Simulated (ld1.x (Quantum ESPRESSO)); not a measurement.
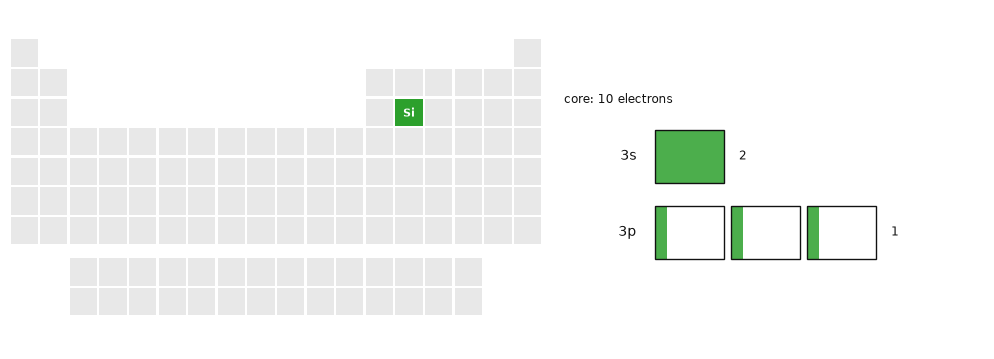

*Left, the place of silicon in the periodic table; right, the valence shells of the reference configuration: a box for each of the 2l + 1 orbitals, shaded by the share of the shell that is filled, with the electron count at the right.*

**Si: pseudopotential generation (part 1 of 2)**

- system: silicon (Si, Z = 14), core [Ne], reference valence 3s2 3p1 (an ion of charge +1), valence charge 4.
- method: ultrasoft potential, PBE, fully relativistic, made with ld1.x (Quantum ESPRESSO) 7.5

**Input**
```
 &input
   title='Si', zed=14., rel=2, dft='PBE', iswitch=3,
   config='[Ne] 3s2 3p1 3d-2', rel_dist='average',
   nld=5, rlderiv=2.40, eminld=-3.0, emaxld=5.0, deld=0.02
 /
 &inputp
   pseudotype=3, tm=.true., lloc=-1, rcloc=1.40,
   nlcc=.false.,
   which_augfun='PSQ', rmatch_augfun_nc=.true.,
   file_pseudopw='Si.UPF', file_wfcaegen='ae.wfc', file_wfcncgen='nc.wfc', file_beta='beta', file_chi='chi', file_wfcusgen='us.wfc'
 /
5
3S  1  0   2.00   0.00  1.60  1.75  0.0
3S  1  0   0.00   0.70  1.60  1.75  0.0
3P  2  1   1.00   0.00  2.05  2.20  0.0
3P  2  1   0.00   1.30  2.05  2.20  0.0
3D  3  2  -2.00   0.05  1.55  1.80  0.0
 &test
   configts(1)='3s2 3p1'
 /
```

**Input of the test run**
```
 &input
   title='Si', zed=14., rel=2, dft='PBE', iswitch=2,
   config='[Ne] 3s2 3p1 3d-2', rel_dist='average'
 /
 &test
   file_pseudo='Si.UPF', nconf=8,
   configts(1)='3s2 3p1',
   configts(2)='3s2 3p2',
   configts(3)='3s2 3p0',
   configts(4)='3s1 3p0',
   configts(5)='3s0 3p4',
   configts(6)='3s1 3p3',
   configts(7)='3s1 3p2',
   configts(8)='3s2 3p2.3'
 /
```

Run as:
```bash
ld1.x < Si.in > Si.out
```

**The program's output**
```
     Program LD1 v.7.5

     !!!!!!!!!!!!!!!!!!! WARNING !!!!!!!!!!!!!!!!!!!!!!!
     Message from routine ld1_readin:
     US requires at least two energies per channel 3D
     !!!!!!!!!!!!!!!!!!!!!!!!!!!!!!!!!!!!!!!!!!!!!!!!!!!

     !!!!!!!!!!!!!!!!!!! WARNING !!!!!!!!!!!!!!!!!!!!!!!
     Message from routine ld1_readin:
     US requires at least two energies per channel 3D
     !!!!!!!!!!!!!!!!!!!!!!!!!!!!!!!!!!!!!!!!!!!!!!!!!!!
     --------------------------- All-electron run ----------------------------

     Si
     dirac relativistic calculation

     atomic number is 14.00
     dft =PBE   lsd =0 sic =0 latt =0  beta=0.20 tr2=1.0E-14
     Exchange-correlation= PBE
                           (   1   4   3   4   0   0   0)
     mesh =1141 r(mesh) = 100.57892 a.u. xmin = -7.00 dx = 0.01250
     1 Ry =  13.60569312 eV, c = 137.03599908

     n l j   nl                  e(Ry)          e(Ha)          e(eV)
     Spin orbit split results
     1 0 0.5 1S 1( 2.00)      -131.9660       -65.9830     -1795.4893
     2 0 0.5 2S 1( 2.00)       -10.9505        -5.4752      -148.9889
     2 1 0.5 2P 1( 2.00)        -7.7537        -3.8769      -105.4946
     2 1 1.5 2P 1( 4.00)        -7.7061        -3.8530      -104.8466
     3 0 0.5 3S 1( 2.00)        -1.3989        -0.6995       -19.0336
     3 1 0.5 3P 1( 0.33)        -0.8587        -0.4293       -11.6829
     3 1 1.5 3P 1( 0.67)        -0.8557        -0.4278       -11.6417
     Averaged results
     1 0     1S 1( 2.00)      -131.9660       -65.9830     -1795.4893
     2 0     2S 1( 2.00)       -10.9505        -5.4752      -148.9889
     2 1     2P 1( 6.00)        -7.7220        -3.8610      -105.0626
     3 0     3S 1( 2.00)        -1.3989        -0.6995       -19.0336
     3 1     3P 1( 1.00)        -0.8567        -0.4283       -11.6555

     final scf error:  5.5E-15 reached in  30 iterations

     Etot =    -579.106987 Ry,    -289.553494 Ha,   -7879.151953 eV

     Ekin =     580.832757 Ry,     290.416378 Ha,    7902.632248 eV
     Encl =   -1374.252492 Ry,    -687.126246 Ha,  -18697.657676 eV
     Eh   =     255.154423 Ry,     127.577211 Ha,    3471.552773 eV
     Exc  =     -40.841675 Ry,     -20.420838 Ha,    -555.679298 eV

     normalization and overlap integrals

     s(1S/1S) =  1.000000  <r> =   0.1113  <r2> =    0.0167  r(max) =   0.0723
     s(2S/2S) =  1.000000  <r> =   0.5677  <r2> =    0.3852  r(max) =   0.4543
     s(2P/2P) =  1.000000  <r> =   0.5357  <r2> =    0.3623  r(max) =   0.3861
     s(2P/2P) =  1.000000  <r> =   0.5379  <r2> =    0.3652  r(max) =   0.3861
     s(3S/3S) =  1.000000  <r> =   2.0573  <r2> =    4.8821  r(max) =   1.7523
     s(3P/3P) =  1.000000  <r> =   2.4540  <r2> =    7.0591  r(max) =   2.0106
     s(3P/3P) =  1.000000  <r> =   2.4603  <r2> =    7.0946  r(max) =   2.0359

     ------------------------ End of All-electron run ------------------------

     --------------------- Generating US pseudopotential ---------------------

      Generating local potential from pseudized AE potential:
      Matching radius rcloc =   1.4000

      Local pseudo, rcloc= 1.399 Estimated cut-off energy=    11.67 Ry

     Fully relativistic calculation: |psi|^2

     Wfc 3S LC norm =  0.99995317 SC norm =  0.00004416 missing  0.00000266

     Wfc 3P LC norm =  0.99996568 SC norm =  0.00003401 missing  0.00000032

     Wfc 3P LC norm =  0.99996581 SC norm =  0.00002891 missing  0.00000528
      Wfc-us  3S rcutus= 1.752  Estimated cut-off energy=    14.47 Ry
      Wfc-us  3S rcutus= 1.752  Estimated cut-off energy=    18.58 Ry
      Wfc-us  3P rcutus= 2.194  Estimated cut-off energy=    15.77 Ry
      Wfc-us  3P rcutus= 2.194  Estimated cut-off energy=    15.76 Ry
      Wfc-us  3P rcutus= 2.194  Estimated cut-off energy=    24.20 Ry
      Wfc-us  3P rcutus= 2.194  Estimated cut-off energy=    24.11 Ry
      Wfc-us  3D rcutus= 1.797  Estimated cut-off energy=    33.44 Ry
      Wfc-us  3D rcutus= 1.797  Estimated cut-off energy=    33.44 Ry

     Q pseudized with Bessel functions
     Expected ecutrho=     165.7574 due to l1=  2   l2=  2

     ------------------- End of pseudopotential generation -------------------

     --------------------------- All-electron run ----------------------------

     Si
     dirac relativistic calculation

     atomic number is 14.00
     dft =PBE   lsd =0 sic =0 latt =0  beta=0.20 tr2=1.0E-14
     Exchange-correlation= PBE
                           (   1   4   3   4   0   0   0)
     mesh =1141 r(mesh) = 100.57892 a.u. xmin = -7.00 dx = 0.01250
     1 Ry =  13.60569312 eV, c = 137.03599908

     n l j   nl                  e(Ry)          e(Ha)          e(eV)
     Spin orbit split results
     1 0 0.5 1S 1( 2.00)      -131.9660       -65.9830     -1795.4893
     2 0 0.5 2S 1( 2.00)       -10.9505        -5.4752      -148.9889
     2 1 0.5 2P 1( 2.00)        -7.7537        -3.8769      -105.4946
     2 1 1.5 2P 1( 4.00)        -7.7061        -3.8530      -104.8466
     3 0 0.5 3S 1( 2.00)        -1.3989        -0.6995       -19.0336
     3 1 0.5 3P 1( 0.33)        -0.8587        -0.4293       -11.6829
     3 1 1.5 3P 1( 0.67)        -0.8557        -0.4278       -11.6417
     Averaged results
     1 0     1S 1( 2.00)      -131.9660       -65.9830     -1795.4893
     2 0     2S 1( 2.00)       -10.9505        -5.4752      -148.9889
     2 1     2P 1( 6.00)        -7.7220        -3.8610      -105.0626
     3 0     3S 1( 2.00)        -1.3989        -0.6995       -19.0336
     3 1     3P 1( 1.00)        -0.8567        -0.4283       -11.6555

     final scf error:  5.5E-15 reached in  30 iterations

     Etot =    -579.106987 Ry,    -289.553494 Ha,   -7879.151953 eV

     Ekin =     580.832757 Ry,     290.416378 Ha,    7902.632248 eV
     Encl =   -1374.252492 Ry,    -687.126246 Ha,  -18697.657676 eV
     Eh   =     255.154423 Ry,     127.577211 Ha,    3471.552773 eV
     Exc  =     -40.841675 Ry,     -20.420838 Ha,    -555.679298 eV

     normalization and overlap integrals

     s(1S/1S) =  1.000000  <r> =   0.1113  <r2> =    0.0167  r(max) =   0.0723
     s(2S/2S) =  1.000000  <r> =   0.5677  <r2> =    0.3852  r(max) =   0.4543
     s(2P/2P) =  1.000000  <r> =   0.5357  <r2> =    0.3623  r(max) =   0.3861
     s(2P/2P) =  1.000000  <r> =   0.5379  <r2> =    0.3652  r(max) =   0.3861
     s(3S/3S) =  1.000000  <r> =   2.0573  <r2> =    4.8821  r(max) =   1.7523
     s(3P/3P) =  1.000000  <r> =   2.4540  <r2> =    7.0591  r(max) =   2.0106
     s(3P/3P) =  1.000000  <r> =   2.4603  <r2> =    7.0946  r(max) =   2.0359

     ------------------------ End of All-electron run ------------------------

     Computing logarithmic derivative in   2.41021
     Computing logarithmic derivative in   2.41021
     Computing the partial wave expansion
     R is outside the sphere for l=    0 j= 0.50
     R is outside the sphere for l=    0 j= 0.50
     R is outside the sphere for l=    1 j= 0.50
     R is outside the sphere for l=    1 j= 0.50
     R is outside the sphere for l=    1 j= 1.50
     R is outside the sphere for l=    1 j= 1.50
     R is outside the sphere for l=    2 j= 1.50
     R is outside the sphere for l=    2 j= 2.50

     ---------------------- Testing the pseudopotential ----------------------

     Si
     dirac relativistic calculation

     atomic number is 14.00   valence charge is  4.00
     dft =PBE   lsd =0 sic =0 latt =0  beta=0.20 tr2=1.0E-14
     mesh =1141 r(mesh) = 100.57892 xmin = -7.00 dx = 0.01250

     n l  j  nl             e AE (Ry)       e PS (Ry)    De AE-PS (Ry)
     1 0 0.5 3S   1( 2.00)       -1.39894       -1.39894        0.00000
     2 1 0.5 3P   1( 0.33)       -0.85868       -0.85868       -0.00000
     2 1 1.5 3P   1( 0.67)       -0.85565       -0.85565        0.00000

     eps = 1.7E-15  iter =  3

     Etot =    -579.106987 Ry,    -289.553494 Ha,   -7879.151953 eV
     Etotps =    -6.922771 Ry,      -3.461385 Ha,     -94.189092 eV

     Ekin =       2.159300 Ry,       1.079650 Ha,      29.378779 eV
     Encl =     -12.797807 Ry,      -6.398904 Ha,    -174.123037 eV
     Ehrt =       3.707130 Ry,       1.853565 Ha,      50.438076 eV
     Ecxc =      -1.520171 Ry,      -0.760086 Ha,     -20.682983 eV
     Epseu=       1.528777 Ry,       0.764389 Ha,      20.800075 eV

     ---------------------- End of pseudopotential test ----------------------
```

**Output of the test run (extracts)**
```
     ---------------------- Testing the pseudopotential ----------------------

     Si
     dirac relativistic calculation

     atomic number is 14.00   valence charge is  4.00
     dft =PBE   lsd =0 sic =0 latt =0  beta=0.20 tr2=1.0E-14
     mesh =1141 r(mesh) = 100.57892 xmin = -7.00 dx = 0.01250

     n l  j  nl             e AE (Ry)       e PS (Ry)    De AE-PS (Ry)
     1 0 0.5 3S   1( 2.00)       -1.39894       -1.39894        0.00000
     2 1 0.5 3P   1( 0.33)       -0.85868       -0.85868       -0.00000
     2 1 1.5 3P   1( 0.67)       -0.85565       -0.85565        0.00000

     eps = 1.7E-15  iter =  3

     Etot =    -579.106987 Ry,    -289.553494 Ha,   -7879.151953 eV
     Etotps =    -6.922771 Ry,      -3.461385 Ha,     -94.189092 eV

     Ekin =       2.159300 Ry,       1.079650 Ha,      29.378779 eV
     Encl =     -12.797807 Ry,      -6.398904 Ha,    -174.123037 eV
     Ehrt =       3.707130 Ry,       1.853565 Ha,      50.438076 eV
     Ecxc =      -1.520171 Ry,      -0.760086 Ha,     -20.682983 eV
     Epseu=       1.528777 Ry,       0.764389 Ha,      20.800075 eV

     ---------------------- End of pseudopotential test ----------------------

     ---------------------- Testing the pseudopotential ----------------------

     Si
     dirac relativistic calculation

     atomic number is 14.00   valence charge is  4.00
     dft =PBE   lsd =0 sic =0 latt =0  beta=0.20 tr2=1.0E-14
     mesh =1141 r(mesh) = 100.57892 xmin = -7.00 dx = 0.01250

     n l  j  nl             e AE (Ry)       e PS (Ry)    De AE-PS (Ry)
     1 0 0.5 3S   1( 2.00)       -0.79469       -0.79410       -0.00059
     2 1 0.5 3P   1( 0.67)       -0.30150       -0.30127       -0.00022
     2 1 1.5 3P   1( 1.33)       -0.29918       -0.29896       -0.00022

     eps = 9.1E-15  iter = 11

     Etot =    -579.675875 Ry,    -289.837938 Ha,   -7886.892071 eV
     Etotps =    -7.491487 Ry,      -3.745744 Ha,    -101.926875 eV
     dEtot_ae =      -0.568888 Ry
     dEtot_ps =      -0.568717 Ry,   Delta E=      -0.000172 Ry

     Ekin =       2.674072 Ry,       1.337036 Ha,      36.382608 eV
     Encl =     -15.600616 Ry,      -7.800308 Ha,    -212.257188 eV
     Ehrt =       5.876239 Ry,       2.938119 Ha,      79.950299 eV
     Ecxc =      -1.966945 Ry,      -0.983473 Ha,     -26.761657 eV
     Epseu=       1.525763 Ry,       0.762881 Ha,      20.759063 eV

     ---------------------- End of pseudopotential test ----------------------

     ---------------------- Testing the pseudopotential ----------------------

     Si
     dirac relativistic calculation

     atomic number is 14.00   valence charge is  4.00
     dft =PBE   lsd =0 sic =0 latt =0  beta=0.20 tr2=1.0E-14
     mesh =1141 r(mesh) = 100.57892 xmin = -7.00 dx = 0.01250

     n l  j  nl             e AE (Ry)       e PS (Ry)    De AE-PS (Ry)
     1 0 0.5 3S   1( 2.00)       -2.09727       -2.09827        0.00099
     2 1 0.5 3P   1( 0.00)       -1.50950       -1.50981        0.00031
     2 1 1.5 3P   1( 0.00)       -1.50568       -1.50602        0.00034

     eps = 7.7E-15  iter = 16

     Etot =    -577.931535 Ry,    -288.965767 Ha,   -7863.159110 eV
     Etotps =    -5.747063 Ry,      -2.873532 Ha,     -78.192776 eV
     dEtot_ae =       1.175452 Ry
     dEtot_ps =       1.175708 Ry,   Delta E=      -0.000255 Ry

     Ekin =       1.251289 Ry,       0.625644 Ha,      17.024648 eV
     Encl =      -9.318747 Ry,      -4.659373 Ha,    -126.788008 eV
     Ehrt =       1.838076 Ry,       0.919038 Ha,      25.008300 eV
     Ecxc =      -1.009001 Ry,      -0.504500 Ha,     -13.728156 eV
     Epseu=       1.491320 Ry,       0.745660 Ha,      20.290440 eV

     ---------------------- End of pseudopotential test ----------------------

     ---------------------- Testing the pseudopotential ----------------------

     Si
     dirac relativistic calculation

     atomic number is 14.00   valence charge is  4.00
     dft =PBE   lsd =0 sic =0 latt =0  beta=0.20 tr2=1.0E-14
     mesh =1141 r(mesh) = 100.57892 xmin = -7.00 dx = 0.01250

     n l  j  nl             e AE (Ry)       e PS (Ry)    De AE-PS (Ry)
     1 0 0.5 3S   1( 1.00)       -2.90222       -2.89251       -0.00971  !
     2 1 0.5 3P   1( 0.00)       -2.26589       -2.25956       -0.00633  !
     2 1 1.5 3P   1( 0.00)       -2.26110       -2.25485       -0.00625  !

     eps = 5.2E-15  iter = 14

     Etot =    -575.434689 Ry,    -287.717344 Ha,   -7829.187788 eV
     Etotps =    -3.252412 Ry,      -1.626206 Ha,     -44.251313 eV
     dEtot_ae =       3.672298 Ry
     dEtot_ps =       3.670359 Ry,   Delta E=       0.001939 Ry

     Ekin =       0.708923 Ry,       0.354462 Ha,       9.645395 eV
     Encl =      -4.851582 Ry,      -2.425791 Ha,     -66.009141 eV
     Ehrt =       0.482047 Ry,       0.241024 Ha,       6.558585 eV
     Ecxc =      -0.434262 Ry,      -0.217131 Ha,      -5.908437 eV
     Epseu=       0.842462 Ry,       0.421231 Ha,      11.462285 eV

     ---------------------- End of pseudopotential test ----------------------
```

(Continued in part 2.) Outcome of the run: generated.

Cost: the run behind this took 2.9 s (wall time) on one thread (processor not recorded).
